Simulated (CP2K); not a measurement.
# GFN1-xTB run of C3H7AlO (SMILES C=C(C)[O][AlH2])

Aim: the energy change on altering one bond length of C3H7AlO at GFN1-xTB, from 2 runs. 

Program for the calculation: CP2K 2026.2.

5 further runs of the same task are left out: 1 that didn't finish, 4 set aside as unsound or not needed.

**1. The structure to begin with**

C3H7AlO: 12 atoms, total charge 0, spin state singlet. SMILES: `C=C(C)[O][AlH2]`. Geometry: a GFN2-xTB relaxation, a rough one for these elements and not checked as a minimum. This is one conformer, not always the lowest.

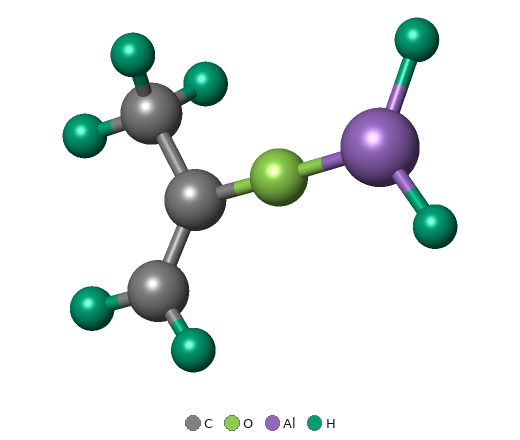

Viewed from a chosen angle; carbon grey, oxygen green, aluminium purple, hydrogen teal.

**2. Energy and forces at GFN1-xTB**

The input, calc.inp:

```
&GLOBAL
    PROJECT calc
    RUN_TYPE ENERGY_FORCE
    PRINT_LEVEL MEDIUM
&END GLOBAL

&FORCE_EVAL
    METHOD QUICKSTEP
    &DFT
        &QS
            METHOD XTB
            EPS_DEFAULT 1.0E-10
            &XTB
                GFN_TYPE 1
                CHECK_ATOMIC_CHARGES F
            &END XTB
        &END QS
        &POISSON
            PERIODIC NONE
            POISSON_SOLVER ANALYTIC
        &END POISSON
        &SCF
            SCF_GUESS ATOMIC
            EPS_SCF 1.0E-06
            MAX_SCF 80
            &DIAGONALIZATION
                ALGORITHM STANDARD
            &END DIAGONALIZATION
            &MIXING
                METHOD BROYDEN_MIXING
                ALPHA 0.2
                NBUFFER 8
            &END MIXING
        &END SCF
        &PRINT
            &MOMENTS
                PERIODIC F
                REFERENCE COM
                MAX_MOMENT 1
            &END MOMENTS
            &MO ON
                ENERGIES T
                OCCUPATION_NUMBERS T
                NDIGITS 6
                &EACH
                    QS_SCF 0
                &END EACH
                ADD_LAST NUMERIC
            &END MO
            &HIRSHFELD OFF
            &END HIRSHFELD
        &END PRINT
    &END DFT
    &SUBSYS
        &CELL
            ABC 14.7 17.3 16.1
            PERIODIC NONE
        &END CELL
        &COORD
            C     -0.598330     0.779310     1.509950
            C     -0.254090     0.417880     0.283900
            C     -0.520320     1.226870    -0.949090
            O      0.389450    -0.754530     0.045380
            Al     1.167370    -2.166690    -0.281020
            H     -1.107060     1.707020     1.693130
            H     -0.378940     0.153730     2.356990
            H     -1.034920     2.149660    -0.699630
            H     -1.127680     0.646490    -1.643380
            H      0.422720     1.457420    -1.443970
            H      1.522970    -3.123360     0.863640
            H      1.518830    -2.493820    -1.735890
        &END COORD
        &TOPOLOGY
            &CENTER_COORDINATES
            &END CENTER_COORDINATES
        &END TOPOLOGY
    &END SUBSYS
    &PRINT
        &FORCES ON
        &END FORCES
    &END PRINT
&END FORCE_EVAL
```

Run with:

```console
$ OMP_NUM_THREADS=1 cp2k.psmp -i calc.inp > calc.out 2>&1
```

Standard output, shortened:

```text
CP2K| version string:                                       CP2K version 2026.2
[...]
 GLOBAL| Method name                                                        CP2K
[...]
 GLOBAL| Run type                                                   ENERGY_FORCE
[...]
                             - Atoms:                                         12
[...]
                             - Spherical basis functions:                     39
[...]
 Number of electrons:                                                         28
[...]
     1 NoMix/Diag. 0.20E+00    0.0     0.69706562       -16.0180417992 -1.60E+01
[...]
    37 Broy./Diag. 0.20E+00    0.0     0.00000015       -16.1428037312  8.10E-07
  *** SCF run converged in    37 steps ***
[...]
 TB_DIPOLE| Moment [Debye]          0.14089379      -0.07574643      -0.80280505
 TB_DIPOLE| Derivative [a.u.]       0.00000000       0.00000000       0.00000000
[...]
 ENERGY| Total FORCE_EVAL ( QS ) energy [hartree]            -16.142803647082495
 FORCES| Atomic forces [hartree/bohr]
 FORCES|   Atom     x               y               z               |f|
 FORCES|      1 -1.52024178E-03  3.14467778E-03 -1.33242669E-03   3.73838124E-03
 FORCES|      2  1.46017919E-03 -2.85430048E-03  5.65211830E-05   3.20661023E-03
 FORCES|      3 -6.25849050E-04  1.09013138E-03  4.34790957E-04   1.33008144E-03
 FORCES|      4 -6.29501855E-03  1.16173364E-02  1.66290681E-03   1.33174706E-02
 FORCES|      5  1.43641651E-02 -2.61766953E-02 -5.94093171E-03   3.04441009E-02
 FORCES|      6 -2.13440009E-03  3.68507134E-03  1.68761684E-03   4.58077124E-03
 FORCES|      7  8.84801634E-04 -2.53810813E-03  3.62818375E-03   4.51537198E-03
 FORCES|      8 -1.24954377E-03  2.50888668E-03 -5.97142799E-04   2.86573752E-03
 FORCES|      9 -1.44143422E-03 -8.96521842E-04 -8.81736666E-04   1.91283653E-03
 FORCES|     10  1.76569133E-03  8.13346697E-04 -6.22783329E-04   2.04133725E-03
 FORCES|     11 -2.81848148E-03  5.32759552E-03  4.78629767E-04   6.04617221E-03
 FORCES|     12 -2.38986827E-03  4.27857993E-03  1.42637189E-03   5.10414080E-03
 FORCES| Sum    -6.72205347E-17  1.88217497E-16 -3.78386558E-16
[...]
```

Run time: 0.36 s. Hardware: 1 thread of Arm Neoverse V1, shared host.

**3. The distorted shape at the same level**

The input, molecule.inp:

```
&FORCE_EVAL
  METHOD Quickstep
  &DFT
    &QS
      METHOD XTB
      EPS_DEFAULT 1.0E-10
      &XTB
        GFN_TYPE 1
        CHECK_ATOMIC_CHARGES F
      &END
    &END
    &POISSON
      PERIODIC NONE
      POISSON_SOLVER ANALYTIC
    &END
    # SCF settings
    &SCF
      SCF_GUESS ATOMIC
      EPS_SCF 1.0E-06
      MAX_SCF 80
      &DIAGONALIZATION
        ALGORITHM STANDARD
      &END
      &MIXING
        METHOD BROYDEN_MIXING
        ALPHA 0.2
        NBUFFER 8
      &END
    &END
    # extra output
    &PRINT
      &MOMENTS
        PERIODIC F
        REFERENCE COM
        MAX_MOMENT 1
      &END
      &MO ON
        ENERGIES T
        OCCUPATION_NUMBERS T
        NDIGITS 6
        &EACH
          QS_SCF 0
        &END
        ADD_LAST NUMERIC
      &END
      &HIRSHFELD OFF
      &END
    &END
  &END
  # structure
  &SUBSYS
    &CELL
      ABC 14.7 17.3 16.1
      PERIODIC NONE
    &END
    &COORD
      C     -1.164176     0.640975     1.806890
      C     -0.819936     0.279545     0.580840
      C     -1.086166     1.088535    -0.652150
      O     -0.176396    -0.892865     0.342320
      Al     0.601524    -2.305025     0.015920
      H     -1.672906     1.568685     1.990070
      H     -0.944786     0.015395     2.653930
      H     -1.600766     2.011325    -0.402690
      H     -1.693526     0.508155    -1.346440
      H      0.422720     1.457420    -1.443970
      H      0.957124    -3.261695     1.160580
      H      0.952984    -2.632155    -1.438950
    &END
    &TOPOLOGY
      &CENTER_COORDINATES
      &END
    &END
  &END
  # extra output
  &PRINT
    &FORCES ON
    &END
  &END
&END

&GLOBAL
  PROJECT_NAME molecule
  RUN_TYPE ENERGY_FORCE
  PRINT_LEVEL MEDIUM
&END
```

Run with:

```console
$ OMP_NUM_THREADS=1 cp2k.psmp -i molecule.inp -o molecule.out
```

Standard output, shortened:

```text
CP2K| version string:                                       CP2K version 2026.2
[...]
 GLOBAL| Method name                                                        CP2K
[...]
 GLOBAL| Run type                                                   ENERGY_FORCE
[...]
                             - Atoms:                                         12
[...]
                             - Spherical basis functions:                     39
[...]
 Number of electrons:                                                         28
[...]
     1 NoMix/Diag. 0.20E+00    0.0     0.68905481       -15.9295634701 -1.59E+01
[...]
    46 Broy./Diag. 0.20E+00    0.0     0.00000018       -16.0547332893 -5.28E-07
  *** SCF run converged in    46 steps ***
[...]
 TB_DIPOLE| Moment [Debye]         -0.20013078       0.01609091      -0.43414346
 TB_DIPOLE| Derivative [a.u.]       0.00000000       0.00000000       0.00000000
[...]
 ENERGY| Total FORCE_EVAL ( QS ) energy [hartree]            -16.054733270920309
 FORCES| Atomic forces [hartree/bohr]
 FORCES|   Atom     x               y               z               |f|
 FORCES|      1 -1.77015660E-03  6.33601696E-03  1.21950336E-03   6.69072147E-03
 FORCES|      2  1.10273488E-02 -1.21905832E-04 -1.79523062E-02   2.10689957E-02
 FORCES|      3  4.95539656E-02  7.41947917E-03 -1.48302574E-02   5.22549587E-02
 FORCES|      4 -9.40328256E-03  1.30248597E-02  4.69467091E-03   1.67364461E-02
 FORCES|      5  1.50313261E-02 -2.56273301E-02 -7.16196267E-03   3.05613239E-02
 FORCES|      6 -1.84252421E-03  3.95143274E-03  1.89259959E-03   4.75296217E-03
 FORCES|      7 -5.53777643E-04 -3.31877781E-03  3.01092681E-03   4.51515626E-03
 FORCES|      8  6.14453727E-03  4.78713707E-03 -4.45187906E-03   8.97169141E-03
 FORCES|      9  8.39578216E-03  1.53694286E-03 -5.46412081E-03   1.01344940E-02
 FORCES|     10 -7.13101209E-02 -1.78488796E-02  3.69873238E-02   8.22908134E-02
 FORCES|     11 -2.81401261E-03  5.44431050E-03  5.27432737E-04   6.15120875E-03
 FORCES|     12 -2.45908537E-03  4.41671439E-03  1.52806894E-03   5.28104739E-03
 FORCES| Sum    -1.01915004E-16 -6.94756752E-16  8.02309608E-18
[...]
```

Run time: 0.38 s. Hardware: 1 thread of Arm Neoverse V1, shared host.

**4. Outcome**

Level: GFN1-xTB.

| quantity | value |
| --- | --- |
| first shape: total energy | -16.14280 Eh |
| first shape: dipole moment (from atomic charges alone) | 0.82 D |
| first shape: HOMO energy | -11.04 eV |
| first shape: dispersion energy | -9.58 kJ/mol |
| first shape: largest force on an atom | 1.565 eV/Å |
| distorted shape: total energy | -16.05473 Eh |
| distorted shape: dipole moment (from atomic charges alone) | 0.48 D |
| distorted shape: HOMO energy | -11.18 eV |
| distorted shape: dispersion energy | -10.43 kJ/mol |
| distorted shape: largest force on an atom | 4.232 eV/Å |
| energy change with the C3–H10 bond stretched from 1.090 to 1.743 Å | 2.397 eV |

With the C3–H10 bond stretched from 1.090 to 1.743 Å the energy rises by 2.40 eV (231 kJ/mol). The first shape isn't relaxed at this level, so the change isn't measured from a minimum. The largest force (first shape) is 1.57 eV/Å: the shape isn't a stationary point for this species at this level. The dipole (first shape) comes from point charges on the atoms alone, without atomic dipoles, so it is partial. The dipole (distorted shape) comes from point charges on the atoms alone, without atomic dipoles, so it is partial.
